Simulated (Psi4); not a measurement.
# doublet [AsH3]+: levels of theory compared

Aim: a comparison of 3 runs (U-wB97X-V/cc-pVTZ, UHSE06/cc-pVTZ, UTPSSh/cc-pVTZ) of doublet [AsH3]+. 

The calculation is run with Psi4 1.11.

### Step 1. The system as given

[AsH3]+: 4 atoms, total charge +1, spin state doublet. SMILES of the parent species: `[AsH3]`. Geometry: relaxed at PBE0-D4/def2-TZVP. That shape belongs to the parent species and isn't relaxed for this state.

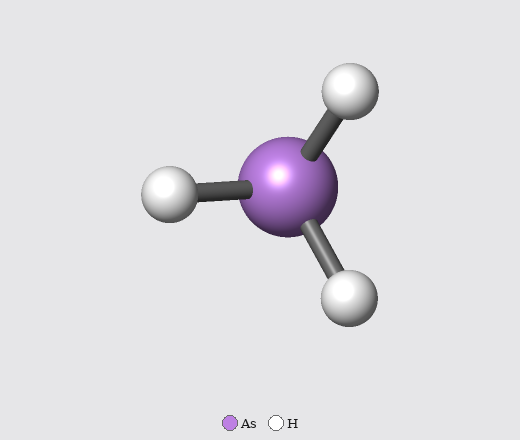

The structure, seen from a chosen angle (arsenic purple, hydrogen white).

### Step 2. A single-point energy at U-wB97X-V/cc-pVTZ (run 1)

job.dat reads:

```
memory 1600 MB

molecule geom {
  1 2
  As    -0.215800     0.487600    -0.346000
  H      0.349900     0.630300     1.059400
  H     -1.068000    -0.705500     0.061100
  H      0.933900    -0.412500    -0.774500
  units angstrom
  symmetry c1
  no_reorient
  no_com
}

set {
  basis cc-pVTZ
  reference uks
  puream true
  e_convergence 1e-09
  d_convergence 1e-08
  scf_type pk
  dft_radial_points 99
  dft_spherical_points 590
  maxiter 100
}

e_tot, wfn = energy("wb97x-v", return_wfn=True)
print_variables()
```

Launch:

```console
psi4 -n 1 job.dat job.out
```

job.out:

```text
[...]
  Running in c1 symmetry.
[...]
  Nuclear repulsion =   35.153177936618192
[...]
  Multiplicity = 2
[...]
  Nalpha       = 18
  Nbeta        = 17
[...]
    Number of basis functions: 85
[...]
   @UKS iter   1: -2236.37034053543039   -2.13168e+00   2.18205e-02 DIIS/ADIIS
[...]
   @UKS iter  11: -2237.11147352842363   -3.22871e-11   6.76126e-09 DIIS
[...]
   @S^2 Observed:                7.516690967E-01
[...]
    Orbital Energies [Eh]
    ---------------------
    Alpha Occupied:
       1A   -426.016796     2A    -54.211456     3A    -48.490966
       4A    -48.488467     5A    -48.488467     6A     -7.433644
       7A     -5.494595     8A     -5.487994     9A     -5.487994
      10A     -2.087499    11A     -2.087064    12A     -2.087064
      13A     -2.081334    14A     -2.081334    15A     -1.072232
      16A     -0.753289    17A     -0.753285    18A     -0.706636
    Alpha Virtual:
      19A     -0.163878    20A     -0.163874    21A     -0.112475
      22A      0.040374    23A      0.041815    24A      0.041817
      25A      0.060379    26A      0.066532    27A      0.066533
[...]
  @UKS Final Energy: -2237.11147352842363
   => Energetics <=
    Nuclear Repulsion Energy =             35.1531779366181922
    One-Electron Energy =               -3174.3047633259484428
    Two-Electron Energy =                 967.2136303498502912
    DFT Exchange-Correlation Energy =     -65.3214166353909889
    Empirical Dispersion Energy =           0.0000000000000000
    VV10 Nonlocal Energy =                  0.1478981464475481
    Total Energy =                      -2237.1114735284231756
  UHF NO Occupations:
  HONO-2 :   16  A 1.9998980
  HONO-1 :   17  A 1.9994041
[...]
 Multipole Moments:
 ------------------------------------------------------------------------------------
     Multipole            Electronic (a.u.)      Nuclear  (a.u.)        Total (a.u.)
 ------------------------------------------------------------------------------------
 L = 1.  Multiply by 2.5417464519 to convert [e a0] to [Debye]
 Dipole X            :         12.7451507          -13.0496927           -0.3045420
 Dipole Y            :        -28.7974761           29.4855857            0.6881096
 Dipole Z            :         20.4347485          -20.9230477           -0.4882992
 Magnitude           :                                                    0.8970378
[...]
```

It took 1.8 min on 1 thread of Intel Xeon Platinum 8259CL at 2.50GHz (Skylake/Cascade Lake), shared host; peak memory 1.7 GiB.

### Step 3. Energy and forces at UHSE06/cc-pVTZ (run 2)

job.json reads:

```json
{
 "schema_name": "qcschema_input",
 "schema_version": 1,
 "molecule": {
  "schema_name": "qcschema_molecule",
  "schema_version": 2,
  "symbols": ["As", "H", "H", "H"],
  "geometry": [-0.4078029, 0.92143046, -0.65384524, 0.66121517, 1.19109438, 2.00197586, -2.0182275, -1.33320178, 0.11546227, 1.76481523, -0.77951203, -1.46359288],
  "molecular_charge": 1,
  "molecular_multiplicity": 2,
  "fix_symmetry": "c1"
 },
 "driver": "gradient",
 "model": {
  "method": "hse06",
  "basis": "cc-pVTZ"
 },
 "keywords": {
  "reference": "uks",
  "puream": true,
  "e_convergence": 1e-09,
  "d_convergence": 1e-08,
  "scf_type": "pk",
  "dft_radial_points": 99,
  "dft_spherical_points": 590,
  "maxiter": 100,
  "scf_properties": ["DIPOLE", "QUADRUPOLE", "WIBERG_LOWDIN_INDICES"]
 }
}
```

Launch:

```console
psi4 --qcschema job.json -n 1 --memory 1600MB
```

stdout:

```text
[...]
  Running in c1 symmetry.
[...]
  Nuclear repulsion =   35.153177912119610
[...]
  Multiplicity = 2
[...]
  Nalpha       = 18
  Nbeta        = 17
[...]
    Number of basis functions: 85
[...]
   @UKS iter   1: -2236.23185113066529   -1.93760e+00   2.26548e-02 DIIS/ADIIS
[...]
   @UKS iter  11: -2237.03476764994002    4.54747e-13   4.78156e-10 DIIS
[...]
   @S^2 Observed:                7.520872242E-01
[...]
  @UKS Final Energy: -2237.03476764994002
   => Energetics <=
    Nuclear Repulsion Energy =             35.1531779121196095
    One-Electron Energy =               -3174.5090216414782844
    Two-Electron Energy =                 965.8968424354918625
    DFT Exchange-Correlation Energy =     -63.5757663560736290
    Empirical Dispersion Energy =           0.0000000000000000
    VV10 Nonlocal Energy =                  0.0000000000000000
    Total Energy =                      -2237.0347676499404770
  UHF NO Occupations:
  HONO-2 :   16  A 1.9998187
  HONO-1 :   17  A 1.9993463
[...]
 Multipole Moments:
 ------------------------------------------------------------------------------------
     Multipole            Electronic (a.u.)      Nuclear  (a.u.)        Total (a.u.)
 ------------------------------------------------------------------------------------
 L = 1.  Multiply by 2.5417464519 to convert [e a0] to [Debye]
 Dipole X            :         -0.7838091            0.8719188            0.0881097
 Dipole Y            :          1.7711156           -1.9702011           -0.1990855
 Dipole Z            :         -1.2567242            1.3979791            0.1412550
 Magnitude           :                                                    0.2595213
 L = 2.  Multiply by 1.3450342976 to convert [e a0^2] to [Debye ang]
 Quadrupole XX       :        -19.5241207            8.4037419          -11.1203788
 Quadrupole XY       :         -0.5000044            0.3429880           -0.1570163
[...]
  -Total Gradient:
     Atom            X                  Y                   Z
    ------   -----------------  -----------------  -----------------
       1       -0.020511270277     0.046325285746    -0.032868397625
       2        0.004178111482    -0.022979488742     0.001953735235
       3        0.017689160222    -0.010248398541     0.011462087062
       4       -0.001376555920    -0.013050262621     0.019418823444
[...]
```

The result, in JSON:

```text
{
 "driver": "gradient",
 "model": {
  "method": "hse06",
  "basis": "cc-pVTZ"
 },
 "success": true,
 "return_result": [-0.020511270276916474, 0.04632528574608788, -0.03286839762543947, 0.004178111482067912, -0.02297948874194655, 0.0019537352346548076, 0.017689160222011405, -0.010248398540557549, 0.011462087061603399, -0.001376555919930772, -0.01305026262147653, 0.019418823444191102],
 "properties": {
  "calcinfo_nbasis": 85,
  "calcinfo_nmo": 85,
  "calcinfo_nalpha": 18,
  "calcinfo_nbeta": 17,
  "calcinfo_natom": 4,
  "nuclear_repulsion_energy": 35.15317791211961,
  "return_energy": -2237.03476764994,
  "return_gradient": [-0.020511270276916474, 0.04632528574608788, -0.03286839762543947, 0.004178111482067912, -0.02297948874194655, 0.0019537352346548076, 0.017689160222011405, -0.010248398540557549, 0.011462087061603399, -0.001376555919930772, -0.01305026262147653, 0.019418823444191102],
  "scf_one_electron_energy": -3174.5090216414783,
  "scf_two_electron_energy": 965.8968424354919,
  "scf_xc_energy": -63.57576635607363,
  "scf_dipole_moment": [0.08810969821451675, -0.19908547075030802, 0.14125495010991962],
  "scf_total_energy": -2237.03476764994,
  "scf_total_gradient": [-0.020511270276916474, 0.04632528574608788, -0.03286839762543947, 0.004178111482067912, -0.02297948874194655, 0.0019537352346548076, 0.017689160222011405, -0.010248398540557549, 0.011462087061603399, -0.001376555919930772, -0.01305026262147653, 0.019418823444191102],
  "scf_iterations": 11
 }
}
```

Wall time 3.4 min (1 thread of Intel Xeon Platinum 8259CL at 2.50GHz (Skylake/Cascade Lake), shared host); peak memory 1.7 GiB.

### Step 4. The energy at UTPSSh/cc-pVTZ (run 3)

input.in reads:

```
memory 1600 mb

molecule geom {
  1 2
  As    -0.215800     0.487600    -0.346000
  H      0.349900     0.630300     1.059400
  H     -1.068000    -0.705500     0.061100
  H      0.933900    -0.412500    -0.774500
  symmetry c1
  no_reorient
  no_com
}

set {
  basis cc-pVTZ
  reference uks
  puream true
  e_convergence 1e-09
  d_convergence 1e-08
  scf_type pk
  dft_radial_points 99
  dft_spherical_points 590
  maxiter 100
}

result, w = energy('tpssh', return_wfn=True)
oeprop(w, 'QUADRUPOLE', 'MULLIKEN_CHARGES', 'WIBERG_LOWDIN_INDICES', title='TPSSH')
print_variables()
```

Launch:

```console
psi4 input.in input.out -n 1
```

input.out:

```text
[...]
  Running in c1 symmetry.
[...]
  Nuclear repulsion =   35.153177936618192
[...]
  Multiplicity = 2
[...]
  Nalpha       = 18
  Nbeta        = 17
[...]
    Number of basis functions: 85
[...]
   @UKS iter   1: -2236.45033748818105   -1.81759e+00   2.30019e-02 ADIIS/DIIS
[...]
   @UKS iter  10: -2237.27705552411180   -1.77351e-11   3.06131e-09 DIIS
[...]
   @S^2 Observed:                7.523385601E-01
[...]
  @UKS Final Energy: -2237.27705552411180
   => Energetics <=
    Nuclear Repulsion Energy =             35.1531779366181922
    One-Electron Energy =               -3174.1181236582774545
    Two-Electron Energy =                 977.2773604057127841
    DFT Exchange-Correlation Energy =     -75.5894702081654941
    Empirical Dispersion Energy =           0.0000000000000000
    VV10 Nonlocal Energy =                  0.0000000000000000
    Total Energy =                      -2237.2770555241118018
  UHF NO Occupations:
  HONO-2 :   16  A 1.9997447
  HONO-1 :   17  A 1.9993767
[...]
 Multipole Moments:
 ------------------------------------------------------------------------------------
     Multipole            Electronic (a.u.)      Nuclear  (a.u.)        Total (a.u.)
 ------------------------------------------------------------------------------------
 L = 1.  Multiply by 2.5417464519 to convert [e a0] to [Debye]
 Dipole X            :         12.7433106          -13.0496927           -0.3063821
 Dipole Y            :        -28.7933192           29.4855857            0.6922665
 Dipole Z            :         20.4318001          -20.9230477           -0.4912475
 Magnitude           :                                                    0.9024561
 L = 2.  Multiply by 1.3450342976 to convert [e a0^2] to [Debye ang]
 Quadrupole XX       :        -24.1300187           13.1130263          -11.0169925
 Quadrupole XY       :          9.9410863          -10.2975669           -0.3564805
[...]
  Mulliken Charges: (a.u.)
   Center  Symbol    Alpha    Beta     Spin     Total
       1    AS    16.57954 15.77050  0.80904  0.64995
       2     H     0.47348  0.40984  0.06365  0.11668
       3     H     0.47348  0.40984  0.06365  0.11668
       4     H     0.47349  0.40982  0.06366  0.11669
   Total alpha = 18.00000, Total beta = 17.00000, Total charge =  1.00000
  Wiberg Bond Indices using Orthogonal Lowdin Orbitals:
  Total Bond Index:
  Irrep: 1 Size: 4 x 4
[...]
```

It took 70 s on 1 thread of Intel Xeon Platinum 8259CL at 2.50GHz (Skylake/Cascade Lake), shared host; peak memory 1.8 GiB.

### Step 5. Overview of the runs

| run | level | task | energy (Eh) | HOMO energy (eV) | LUMO energy (eV) | ⟨S²⟩ | wall time |
| --- | --- | --- | --- | --- | --- | --- | --- |
| 1 | U-wB97X-V/cc-pVTZ | energy | -2237.111474 | -19.23 | -10.79 | 0.752 | 1.8 min |
| 2 | UHSE06/cc-pVTZ | gradient | -2237.034768 | -16.55 | -13.37 | 0.752 | 3.4 min |
| 3 | UTPSSh/cc-pVTZ | energy | -2237.277056 | -16.39 | -13.53 | 0.752 | 70 s |

### Step 6. What came out

```
                                 quantity           value
                      run 3: total energy  -2237.27706 Eh
run 3: HOMO energy (highest over α and β)       -16.39 eV
 run 3: LUMO energy (lowest over α and β)       -13.53 eV
                              run 3: ⟨S²⟩           0.752
```

Totals of different functionals can't be ranked against each other. All runs together took 6.4 min, the longest 3.4 min.
